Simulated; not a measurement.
# The pair HO···H₃N, charge −1: a pair, distance and turn

How does the energy of the pair HO···H₃N, charge −1 change over two coordinates at once? A grid of runs gives the map.

Method: RKS PBE0-D4/def2-TZVPD; program: unnamed code.

### Step 1. The starting structure

6 atoms, charge -1, spin multiplicity 1.

Atoms are counted from 1 here; the program's logs count them from 0.

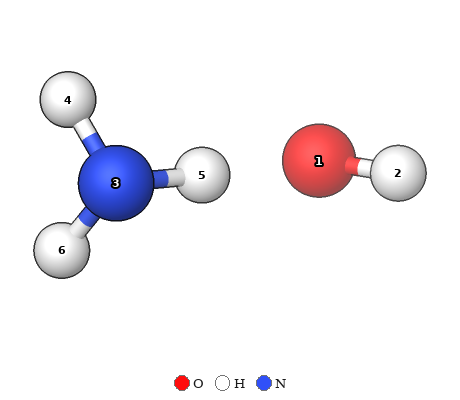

The starting geometry (oxygen red, hydrogen white, nitrogen blue); atoms are numbered from 1 in the order of the file.

As a file:

```xyz
6
H4NO
O    -0.4027    0.1891   -1.5797
H     0.3258   -0.0617   -2.1765
N     0.3199   -0.1429    1.0153
H     0.1147    0.7827    1.4183
H     0.0803   -0.0278   -0.0551
H    -0.4380   -0.7394    1.3777
```

This geometry comes from a loose relaxation at PBE in a small basis, which is not shown.

### Step 2. Relaxing the molecule

Input file input.yaml:

```yaml
crystal:
  periodic: [false, false, false]
  atoms:
    - { symbol: O, position_ang: [-0.402693, 0.189084, -1.579709] }
    - { symbol: H, position_ang: [0.325755, -0.061661, -2.176498] }
    - { symbol: "N", position_ang: [0.319863, -0.142888, 1.015295] }
    - { symbol: H, position_ang: [0.114737, 0.782736, 1.418269] }
    - { symbol: H, position_ang: [0.080295, -0.027817, -0.05514] }
    - { symbol: H, position_ang: [-0.437956, -0.739354, 1.377683] }
total_charge: -1
basis:
  gaussian: { orbitals: def2-TZVPD }
hamiltonian:
  xc: pbe0
  dispersion: d4
output:
  forces: true
relax:
  f_tol: 0.003
  max_steps: 120
```

The run is started by

```
$ dft run input.yaml --threads 1 --pin off --max-ram 2560MiB --backend cpu --events-out ev --progress --plain --runs-dir out
```

Log, cut to the lines that bear on the results:

```text
Warning: RAYON_NUM_THREADS=1 ignored (pool sized by the plan → 1); use --threads N
[...]
Functional definition: PBE0
[...]
567 factors; their error is unknown
[...]
mean field -3599.71459108 eV, -132.2870712480 hartree, gradient 1.1e-5 eV, S^2 0.000000; 0 other end points of the search recorded, 0 dependent functions left out
[...]
reference -3599.71462136 eV, -132.2870723609 hartree; 10, 10 occupied and 103, 103 virtual orbitals, 567 factors
relax step   1: F+E_penalty+E_count = -3599.75243206 eV  Δ(F+E_penalty+E_count) = +0.000e0 eV  max|allowed force component| = 5.901e-1 eV/Å  Δτ_max = 0.0000 Å  (25 SCF iters, accepted)
[...]
relax step   5: F+E_penalty+E_count = -3599.76774609 eV  Δ(F+E_penalty+E_count) = -5.130e-4 eV  max|allowed force component| = 6.807e-3 eV/Å  Δτ_max = 0.0068 Å  (30 SCF iters, accepted)
[...]
relax step   6: F+E_penalty+E_count = -3599.76775401 eV  Δ(F+E_penalty+E_count) = -7.915e-6 eV  max|allowed force component| = 1.261e-3 eV/Å  Δτ_max = 0.0012 Å  (30 SCF iters, accepted)
567 factors; their error is unknown
[...]
mean field -3599.72997532 eV, -132.2876366085 hartree, gradient 1.9e-5 eV, S^2 0.000000; 1 other end points of the search recorded, 0 dependent functions left out
[...]
reference -3599.73000550 eV, -132.2876377174 hartree; 10, 10 occupied and 103, 103 virtual orbitals, 567 factors
Total energy: -3599.76778418 eV, -132.2890260585 hartree
Atom 0 at    -0.400195     0.187575    -1.589054 Å, force    -0.001261     0.000491    -0.001215 eV/Å
Atom 1 at     0.325665    -0.061059    -2.169181 Å, force     0.000903    -0.000349     0.000817 eV/Å
Atom 2 at     0.306039    -0.137903     1.008073 Å, force     0.000776    -0.000291    -0.000544 eV/Å
Atom 3 at     0.121374     0.774929     1.416420 Å, force    -0.000163    -0.000275    -0.000132 eV/Å
Atom 4 at     0.075473    -0.026271    -0.042745 Å, force    -0.000308     0.000117     0.001139 eV/Å
Atom 5 at    -0.428355    -0.737171     1.376387 Å, force     0.000053     0.000308    -0.000065 eV/Å
Dipole moment:     0.095438    -0.051794     0.645115 e Å
```

Wall time 12 s (1 thread of Arm Neoverse V2, shared host); peak memory 0.15 GiB.

Along the way:

```
step  energy from step 1 (eV)  largest force component (eV/Å)
   1                   0.0000                          0.5901
   2                  -0.0127                          0.2505
   3                  -0.0146                          0.0679
   4                  -0.0148                          0.1287
   5                  -0.0153                          0.0068
   6                  -0.0153                          0.0013
```

Distances of close pairs at the start and the end, largest changes first:

```
 bond  before (Å)  after (Å)  change (Å)
N3–H5       1.103      1.082      -0.021
N3–H6       1.030      1.017      -0.013
N3–H4       1.030      1.017      -0.013
O1–H2       0.975      0.962      -0.013
```

### Step 3. The part NH3 alone, at the geometry typed

Input file input.yaml:

```yaml
crystal:
  periodic: [false, false, false]
  atoms:
    - { symbol: "N", position_ang: [0.306039, -0.137903, 1.008073] }
    - { symbol: H, position_ang: [0.121374, 0.774929, 1.41642] }
    - { symbol: H, position_ang: [0.075473, -0.026271, -0.042745] }
    - { symbol: H, position_ang: [-0.428355, -0.737171, 1.376387] }
basis:
  gaussian: { orbitals: def2-TZVPD }
hamiltonian:
  xc: pbe0
  dispersion: d4
output:
  forces: true
```

The run is started by

```
$ dft run input.yaml --threads 1 --pin off --max-ram 2560MiB --backend cpu --events-out ev --progress --plain --runs-dir out
```

Log, cut to the lines that bear on the results:

```text
Warning: RAYON_NUM_THREADS=1 ignored (pool sized by the plan → 1); use --threads N
[...]
Functional definition: PBE0
[...]
332 factors; their error is unknown
[...]
mean field -1537.76304032 eV, -56.5117493987 hartree, gradient 1.1e-5 eV, S^2 0.000000; 0 other end points of the search recorded, 0 dependent functions left out
[...]
reference -1537.76306061 eV, -56.5117501440 hartree; 5, 5 occupied and 59, 59 virtual orbitals, 332 factors
Total energy: -1537.77234983 eV, -56.5120915167 hartree
Atom 0 at     0.306039    -0.137903     1.008073 Å, force    -0.653746     0.294840    -2.163254 eV/Å
Atom 1 at     0.121374     0.774929     1.416420 Å, force     0.086568     0.002406    -0.067857 eV/Å
Atom 2 at     0.075473    -0.026271    -0.042745 Å, force     0.501167    -0.243023     2.300409 eV/Å
Atom 3 at    -0.428355    -0.737171     1.376387 Å, force     0.066011    -0.054223    -0.069298 eV/Å
Dipole moment:    -0.306273     0.112895    -0.058578 e Å
```

Wall time 0.46 s (1 thread of Arm Neoverse V2, shared host); peak memory 0.081 GiB.

### Step 4. The part HO− alone, at the geometry typed

Input file input.yaml:

```yaml
crystal:
  periodic: [false, false, false]
  atoms:
    - { symbol: O, position_ang: [-0.400195, 0.187575, -1.589054] }
    - { symbol: H, position_ang: [0.325665, -0.061059, -2.169181] }
total_charge: -1
basis:
  gaussian: { orbitals: def2-TZVPD }
hamiltonian:
  xc: pbe0
  dispersion: d4
output:
  forces: true
```

The run is started by

```
$ dft run input.yaml --threads 1 --pin off --max-ram 2560MiB --backend cpu --events-out ev --progress --plain --runs-dir out
```

Log, cut to the lines that bear on the results:

```text
Warning: RAYON_NUM_THREADS=1 ignored (pool sized by the plan → 1); use --threads N
[...]
Functional definition: PBE0
[...]
235 factors; their error is unknown
[...]
mean field -2061.17175681 eV, -75.7466649503 hartree, gradient 2.7e-5 eV, S^2 0.000000; 0 other end points of the search recorded, 0 dependent functions left out
[...]
reference -2061.17177788 eV, -75.7466657246 hartree; 5, 5 occupied and 44, 44 virtual orbitals, 235 factors
Total energy: -2061.17545635 eV, -75.7468009060 hartree
Atom 0 at    -0.400195     0.187575    -1.589054 Å, force    -0.063269     0.021672     0.050566 eV/Å
Atom 1 at     0.325665    -0.061059    -2.169181 Å, force     0.063269    -0.021672    -0.050566 eV/Å
Dipole moment:     0.214963    -0.073633    -0.171804 e Å
```

Run time: 0.25 s. Hardware: 1 thread of Arm Neoverse V2, shared host; peak memory 0.069 GiB.

### Step 5. Setting up the map

The axes are (1) distance H5···O1: 15 values from 1.371 to 3.971 Å; (2) turn of O1, H2 about its own atom O1: 15 values from −180 to 156 °, periodic.

Nothing else is relaxed (both partners rigid). Energies count from the ion and the molecule far apart, frozen as in the relaxed pair, each in its own basis (no counterpoise correction). Points are written as (first, second).

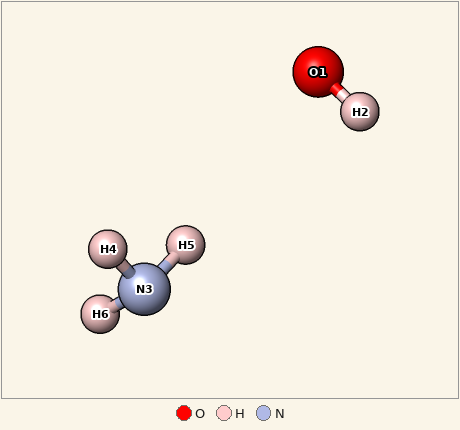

The geometry at (3.971 Å, −180°).

Below, 3 of the grid's runs; all are launched alike.

### Step 6. Grid point (3.971 Å, −180°)

Input file input.yaml:

```yaml
crystal:
  periodic: [false, false, false]
  atoms:
    - { symbol: O, position_ang: [-1.082005, 0.494097, -3.805497] }
    - { symbol: H, position_ang: [-0.177972, 0.16552, -3.806573] }
    - { symbol: "N", position_ang: [0.306039, -0.137903, 1.008073] }
    - { symbol: H, position_ang: [0.121374, 0.774929, 1.41642] }
    - { symbol: H, position_ang: [0.075473, -0.026271, -0.042745] }
    - { symbol: H, position_ang: [-0.428355, -0.737171, 1.376387] }
total_charge: -1
basis:
  gaussian: { orbitals: def2-TZVPD }
hamiltonian:
  xc: pbe0
  dispersion: d4
output:
  forces: true
```

The run is started by

```
$ dft run input.yaml --threads 1 --pin off --max-ram 2560MiB --backend cpu --events-out ev --progress --plain --runs-dir out
```

Log, cut to the lines that bear on the results:

```text
Warning: RAYON_NUM_THREADS=1 ignored (pool sized by the plan → 1); use --threads N
[...]
Functional definition: PBE0
[...]
567 factors; their error is unknown
[...]
mean field -3599.10742996 eV, -132.2647584883 hartree, gradient 5.9e-5 eV, S^2 0.000000; 0 other end points of the search recorded, 0 dependent functions left out
[...]
reference -3599.10746460 eV, -132.2647597614 hartree; 10, 10 occupied and 103, 103 virtual orbitals, 567 factors
Total energy: -3599.12577854 eV, -132.2654327863 hartree
Atom 0 at    -1.082005     0.494097    -3.805497 Å, force    -0.056342     0.017199     0.123928 eV/Å
Atom 1 at    -0.177972     0.165520    -3.806573 Å, force     0.078152    -0.027814    -0.022429 eV/Å
Atom 2 at     0.306039    -0.137903     1.008073 Å, force    -0.550498     0.252831    -1.994091 eV/Å
Atom 3 at     0.121374     0.774929     1.416420 Å, force     0.043174    -0.005494    -0.119383 eV/Å
Atom 4 at     0.075473    -0.026271    -0.042745 Å, force     0.446826    -0.218804     2.131631 eV/Å
Atom 5 at    -0.428355    -0.737171     1.376387 Å, force     0.038687    -0.017919    -0.119656 eV/Å
Dipole moment:     0.540313    -0.257298     2.300656 e Å
```

It took 1.5 s on 1 thread of Arm Neoverse V2, shared host; peak memory 0.13 GiB.

Energy on the map's scale: −0.18 eV.

### Step 7. The run at (1.672 Å, 12°)

input.yaml, as its differences from that of step 6:

```diff
@@ -3,4 +3,4 @@
   atoms:
-    - { symbol: O, position_ang: [-1.082005, 0.494097, -3.805497] }
-    - { symbol: H, position_ang: [-0.177972, 0.16552, -3.806573] }
+    - { symbol: O, position_ang: [-0.411886, 0.192831, -1.627061] }
+    - { symbol: H, position_ang: [0.337616, 0.00301, -2.199298] }
     - { symbol: "N", position_ang: [0.306039, -0.137903, 1.008073] }
```

The run is started by

```
$ dft run input.yaml --threads 1 --pin off --max-ram 2560MiB --backend cpu --events-out ev --progress --plain --runs-dir out
```

Log, cut to the lines that bear on the results:

```text
Warning: RAYON_NUM_THREADS=1 ignored (pool sized by the plan → 1); use --threads N
[...]
Functional definition: PBE0
[...]
567 factors; their error is unknown
[...]
mean field -3599.72822316 eV, -132.2875722175 hartree, gradient 9.7e-6 eV, S^2 0.000000; 0 other end points of the search recorded, 0 dependent functions left out
[...]
reference -3599.72825341 eV, -132.2875733293 hartree; 10, 10 occupied and 103, 103 virtual orbitals, 567 factors
Total energy: -3599.76569864 eV, -132.2889494161 hartree
Atom 0 at    -0.411886     0.192831    -1.627061 Å, force     0.019919    -0.006084     0.092736 eV/Å
Atom 1 at     0.337616     0.003010    -2.199298 Å, force     0.003386    -0.005140    -0.000639 eV/Å
Atom 2 at     0.306039    -0.137903     1.008073 Å, force    -0.040456     0.018034    -0.169498 eV/Å
Atom 3 at     0.121374     0.774929     1.416420 Å, force    -0.001611    -0.002266    -0.012972 eV/Å
Atom 4 at     0.075473    -0.026271    -0.042745 Å, force     0.016185    -0.004177     0.100246 eV/Å
Atom 5 at    -0.428355    -0.737171     1.376387 Å, force     0.002577    -0.000367    -0.009872 eV/Å
Dipole moment:     0.108454    -0.039927     0.683074 e Å
```

It took 1.5 s on 1 thread of Arm Neoverse V2, shared host; peak memory 0.14 GiB.

That is −0.82 eV from the zero.

### Step 8. Point (2.559 Å, −84°)

input.yaml, as its differences from that of step 7:

```diff
@@ -3,4 +3,4 @@
   atoms:
-    - { symbol: O, position_ang: [-0.411886, 0.192831, -1.627061] }
-    - { symbol: H, position_ang: [0.337616, 0.00301, -2.199298] }
+    - { symbol: O, position_ang: [-0.670432, 0.309066, -2.467545] }
+    - { symbol: H, position_ang: [0.031425, -0.260867, -2.795895] }
     - { symbol: "N", position_ang: [0.306039, -0.137903, 1.008073] }
```

The run is started by

```
$ dft run input.yaml --threads 1 --pin off --max-ram 2560MiB --backend cpu --events-out ev --progress --plain --runs-dir out
```

Log, cut to the lines that bear on the results:

```text
Warning: RAYON_NUM_THREADS=1 ignored (pool sized by the plan → 1); use --threads N
[...]
Functional definition: PBE0
[...]
567 factors; their error is unknown
[...]
mean field -3599.39803964 eV, -132.2754381973 hartree, gradient 3.1e-5 eV, S^2 0.000000; 0 other end points of the search recorded, 0 dependent functions left out
[...]
reference -3599.39807313 eV, -132.2754394278 hartree; 10, 10 occupied and 103, 103 virtual orbitals, 567 factors
Total energy: -3599.42647676 eV, -132.2764832421 hartree
Atom 0 at    -0.670432     0.309066    -2.467545 Å, force     0.043313    -0.014335     0.388071 eV/Å
Atom 1 at     0.031425    -0.260867    -2.795895 Å, force     0.046435    -0.032319    -0.043274 eV/Å
Atom 2 at     0.306039    -0.137903     1.008073 Å, force    -0.416608     0.186637    -1.644820 eV/Å
Atom 3 at     0.121374     0.774929     1.416420 Å, force     0.020072    -0.009786    -0.117681 eV/Å
Atom 4 at     0.075473    -0.026271    -0.042745 Å, force     0.287322    -0.134799     1.533746 eV/Å
Atom 5 at    -0.428355    -0.737171     1.376387 Å, force     0.019466     0.004601    -0.116041 eV/Å
Dipole moment:     0.248438    -0.202877     1.387037 e Å
```

Run time: 1.6 s. Hardware: 1 thread of Arm Neoverse V2, shared host; peak memory 0.14 GiB.

On the map this point reads −0.48 eV.

### Step 9. All points together

135 points were computed, 90 more follow by symmetry. Energies in eV, from the ion and the molecule far apart, frozen as in the relaxed pair, each in its own basis (no counterpoise correction):

```
turn of O1, H2 about its own atom O1 (°) ↓, distance H5···O1 (Å) →  1.371  1.435  1.541  1.672  1.821  1.986  2.165  2.356  2.559  2.771  2.994  3.226  3.466  3.715  3.971
                                                               156  −0.43  −0.54  −0.64  −0.70  −0.70  −0.66  −0.60  −0.53  −0.46  −0.40  −0.34  −0.29  −0.24  −0.21  −0.18
                                                               132  −0.50  −0.59  −0.69  −0.73  −0.72  −0.68  −0.61  −0.54  −0.47  −0.40  −0.34  −0.29  −0.25  −0.21  −0.18
                                                               108  −0.57  −0.65  −0.73  −0.77  −0.75  −0.70  −0.63  −0.55  −0.47  −0.41  −0.34  −0.29  −0.25  −0.21  −0.18
                                                                84  −0.62  −0.70  −0.77  −0.79  −0.77  −0.71  −0.64  −0.56  −0.48  −0.41  −0.35  −0.29  −0.25  −0.21  −0.18
                                                                60  −0.66  −0.73  −0.79  −0.81  −0.78  −0.72  −0.64  −0.56  −0.48  −0.41  −0.35  −0.29  −0.25  −0.21  −0.18
                                                                36  −0.67  −0.74  −0.80  −0.82  −0.78  −0.72  −0.64  −0.56  −0.48  −0.41  −0.34  −0.29  −0.25  −0.21  −0.18
                                                                12  −0.68  −0.75  −0.81  −0.82  −0.78  −0.72  −0.64  −0.56  −0.48  −0.41  −0.34  −0.29  −0.25  −0.21  −0.18
                                                               −12  −0.68  −0.75  −0.81  −0.82  −0.78  −0.72  −0.64  −0.56  −0.48  −0.41  −0.34  −0.29  −0.25  −0.21  −0.18
                                                               −36  −0.67  −0.74  −0.80  −0.82  −0.78  −0.72  −0.64  −0.56  −0.48  −0.41  −0.34  −0.29  −0.25  −0.21  −0.18
                                                               −60  −0.66  −0.73  −0.79  −0.81  −0.78  −0.72  −0.64  −0.56  −0.48  −0.41  −0.35  −0.29  −0.25  −0.21  −0.18
                                                               −84  −0.62  −0.70  −0.77  −0.79  −0.77  −0.71  −0.64  −0.56  −0.48  −0.41  −0.35  −0.29  −0.25  −0.21  −0.18
                                                              −108  −0.57  −0.65  −0.73  −0.77  −0.75  −0.70  −0.63  −0.55  −0.47  −0.41  −0.34  −0.29  −0.25  −0.21  −0.18
                                                              −132  −0.50  −0.59  −0.69  −0.73  −0.72  −0.68  −0.61  −0.54  −0.47  −0.40  −0.34  −0.29  −0.25  −0.21  −0.18
                                                              −156  −0.43  −0.54  −0.64  −0.70  −0.70  −0.66  −0.60  −0.53  −0.46  −0.40  −0.34  −0.29  −0.24  −0.21  −0.18
                                                              −180  −0.41  −0.51  −0.62  −0.68  −0.69  −0.65  −0.59  −0.53  −0.46  −0.39  −0.34  −0.29  −0.24  −0.21  −0.18
```

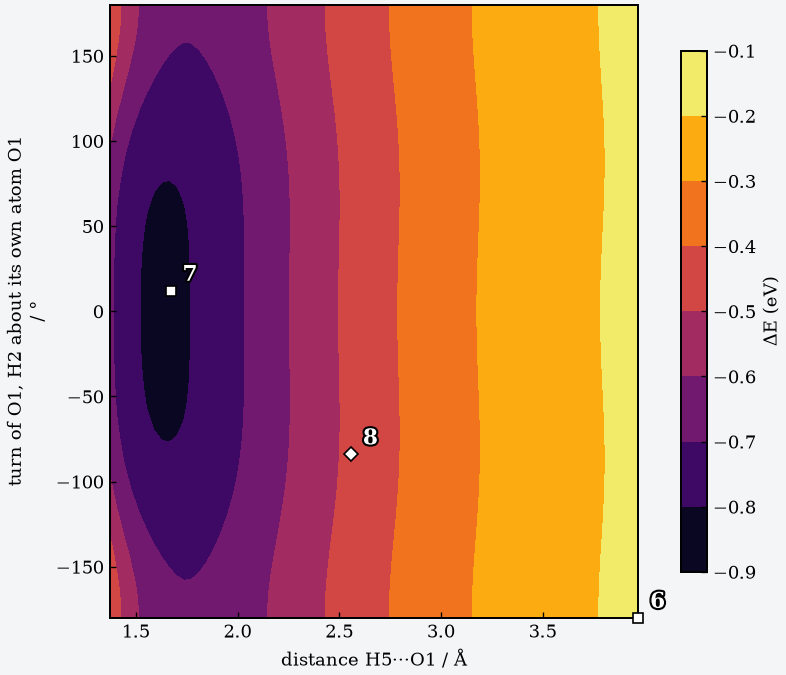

The map; numbers mark the steps of this session that print a point's run. In the figure: filled contours. Between grid points the surface is interpolated.

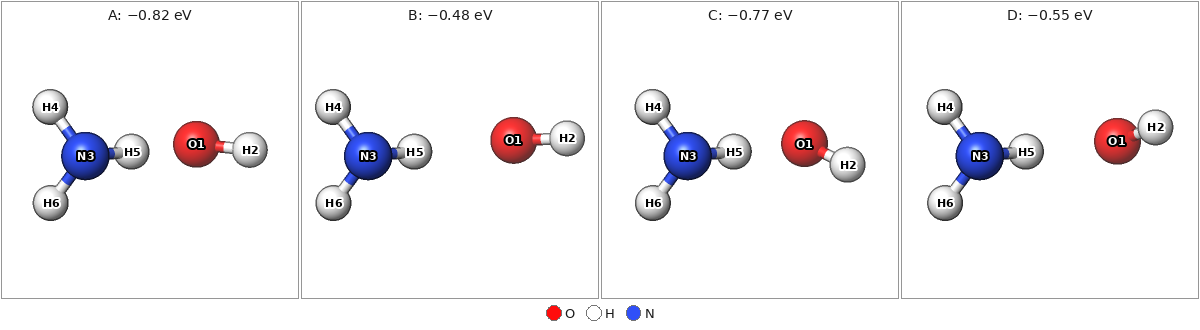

Structures on the grid, at one scale: A at (1.672 Å, −12°); B at (2.559 Å, 12°); C at (1.821 Å, −84°); D at (2.356 Å, 108°).

Geometry at the lowest point:

```xyz
6

O    -0.412    0.193   -1.627
H     0.294   -0.116   -2.202
N     0.306   -0.138    1.008
H     0.121    0.775    1.416
H     0.075   -0.026   -0.043
H    -0.428   -0.737    1.376
```

The largest force on an atom (eV/Å) at each point:

| turn of O1, H2 about its own atom O1 (°) ↓, distance H5···O1 (Å) → | 1.371 | 1.435 | 1.541 | 1.672 | 1.821 | 1.986 | 2.165 | 2.356 | 2.559 | 2.771 | 2.994 | 3.226 | 3.466 | 3.715 | 3.971 |
| --- | --- | --- | --- | --- | --- | --- | --- | --- | --- | --- | --- | --- | --- | --- | --- |
| 156 | 1.96 | 1.39 | 0.72 | 0.67 | 0.77 | 1.01 | 1.32 | 1.54 | 1.70 | 1.81 | 1.90 | 2.00 | 2.08 | 2.14 | 2.19 |
| 132 | 1.96 | 1.39 | 0.65 | 0.54 | 0.68 | 1.01 | 1.31 | 1.53 | 1.70 | 1.81 | 1.90 | 1.99 | 2.07 | 2.14 | 2.18 |
| 108 | 1.97 | 1.39 | 0.65 | 0.39 | 0.60 | 1.01 | 1.32 | 1.54 | 1.70 | 1.82 | 1.90 | 1.99 | 2.07 | 2.13 | 2.18 |
| 84 | 1.95 | 1.37 | 0.62 | 0.25 | 0.61 | 1.02 | 1.33 | 1.55 | 1.71 | 1.82 | 1.91 | 1.98 | 2.07 | 2.13 | 2.18 |
| 60 | 1.90 | 1.33 | 0.58 | 0.16 | 0.64 | 1.05 | 1.35 | 1.56 | 1.72 | 1.83 | 1.91 | 1.98 | 2.07 | 2.13 | 2.18 |
| 36 | 1.83 | 1.27 | 0.52 | 0.15 | 0.68 | 1.08 | 1.37 | 1.58 | 1.73 | 1.84 | 1.92 | 1.99 | 2.07 | 2.13 | 2.18 |
| 12 | 1.79 | 1.23 | 0.49 | 0.18 | 0.70 | 1.10 | 1.39 | 1.59 | 1.74 | 1.85 | 1.93 | 1.99 | 2.07 | 2.13 | 2.18 |
| −12 | 1.79 | 1.23 | 0.49 | 0.18 | 0.70 | 1.10 | 1.39 | 1.59 | 1.74 | 1.85 | 1.93 | 1.99 | 2.07 | 2.13 | 2.18 |
| −36 | 1.83 | 1.27 | 0.52 | 0.15 | 0.68 | 1.08 | 1.37 | 1.58 | 1.73 | 1.84 | 1.92 | 1.99 | 2.07 | 2.13 | 2.18 |
| −60 | 1.90 | 1.33 | 0.58 | 0.16 | 0.64 | 1.05 | 1.35 | 1.56 | 1.72 | 1.83 | 1.91 | 1.98 | 2.07 | 2.13 | 2.18 |
| −84 | 1.95 | 1.37 | 0.62 | 0.25 | 0.61 | 1.02 | 1.33 | 1.55 | 1.71 | 1.82 | 1.91 | 1.98 | 2.07 | 2.13 | 2.18 |
| −108 | 1.97 | 1.39 | 0.65 | 0.39 | 0.60 | 1.01 | 1.32 | 1.54 | 1.70 | 1.82 | 1.90 | 1.99 | 2.07 | 2.13 | 2.18 |
| −132 | 1.96 | 1.39 | 0.65 | 0.54 | 0.68 | 1.01 | 1.31 | 1.53 | 1.70 | 1.81 | 1.90 | 1.99 | 2.07 | 2.14 | 2.18 |
| −156 | 1.96 | 1.39 | 0.72 | 0.67 | 0.77 | 1.01 | 1.32 | 1.54 | 1.70 | 1.81 | 1.90 | 2.00 | 2.08 | 2.14 | 2.19 |
| −180 | 1.95 | 1.38 | 0.77 | 0.72 | 0.81 | 1.02 | 1.32 | 1.54 | 1.70 | 1.81 | 1.91 | 2.00 | 2.08 | 2.14 | 2.19 |

### Step 10. What came out

```
                       quantity                                                                          value
                   lowest point                                                      (1.672 Å, −12°), −0.82 eV
         highest computed point                                     (3.971 Å, −180°), 0.64 eV above the lowest
largest force on an atom (eV/Å)  0.15 at (1.672 Å, −36°) to 2.19 at (3.971 Å, −180°); 0.18 at the lowest point
        time for the whole task                                               3.8 min on 1 thread, shared host
```

**Reading.** The lowest computed point is at (1.672 Å, −12°), −0.82 eV from the ion and the molecule far apart, frozen as in the relaxed pair, each in its own basis (no counterpoise correction). The grid is coarse, so the lowest point of the scanned range may lie between grid points; coordinates that were held can hide deeper minima. The highest computed point, (3.971 Å, −180°), lies 0.64 eV above the lowest. No counterpoise correction was made, so wells between separate parts tend to come out somewhat too deep.
